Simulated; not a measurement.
# The band structure of SiC

A single layer of SiC with a hexagonal cell, flat; a = 3.091 Å in the plane. The bands below were taken from a PBE calculation by the program (a plane-wave cutoff of 420 eV and 9 × 9 × 1 k-points). Dots are the computed points. Zero is the top of the valence band.

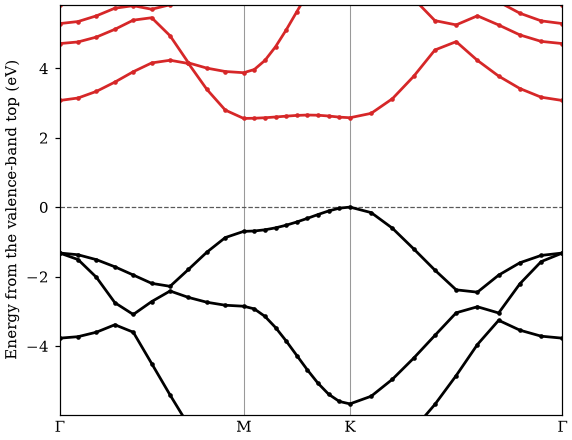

Along this path the valence-band top lies at K and the conduction-band bottom at M. The gap between them is 2.55 eV and indirect; the smallest vertical gap is 2.57 eV, at K. Gaps from PBE tend to fall short of measured ones, often by a third or more.

| point | highest filled (eV) | lowest empty (eV) | difference (eV) |
| --- | --- | --- | --- |
| Γ | −1.32 | 3.07 | 4.39 |
| M | −0.70 | 2.55 | 3.25 |
| K | 0.00 | 2.57 | 2.57 |

Run time: 1.3 s on 8 threads of Arm Neoverse V1, shared host (SCF and bands, PBE, SiC, 2 atoms, k-mesh 9×9×1, cutoff 420 eV).
